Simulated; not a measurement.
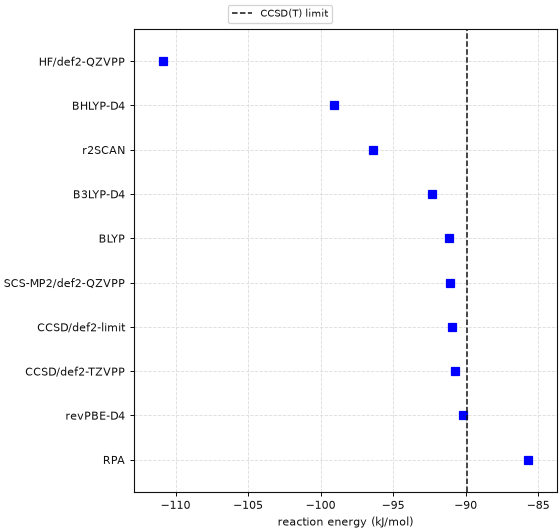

Electronic reaction energy of C₂H₅F₂In (C[CH2][In]([F])[F]) + H₂S (S) → InHSF₂ ([F][In]([F])[SH]) + C₂H₆ (CC) (SMILES in brackets) at several levels (functionals in def2-TZVPP unless a basis is named), isolated molecules at PBE0-D4 triple-zeta geometries, minima by their frequencies, no zero-point or thermal terms. The line is frozen-core CCSD(T) at the basis limit (MP2 extrapolated from triple and quadruple zeta, plus CCSD(T) less MP2 in a smaller set). RPA holds a correlation term that converges slowly with the basis, so part of the distance to the limit is basis error. No dispersion term is added to r2SCAN and BLYP. The distance of SCS-MP2/def2-QZVPP and CCSD/def2-TZVPP to the limit includes basis error. Core potentials past Kr.

**Which level comes closest to the line (CCSD(T) limit), and which misses most?**

Closest revPBE-D4 (−90.2 kJ/mol), against −89.9 kJ/mol; farthest HF/def2-QZVPP (−110.9 kJ/mol).

**What do zero-point energy and temperature add?**

Zero-point change 10.5 kJ/mol; at 298.15 K and 1 bar the CCSD(T) limit plus thermal terms gives an enthalpy of reaction of −81.8 and a free energy of −76.6 kJ/mol (harmonic PBE0-D4 modes, ideal gas).

Caveats: outer-core shells are correlated without core-valence functions, which makes the correlated values less sure; spin-orbit coupling is left out, and with In it can shift these values; one conformer of each flexible molecule.
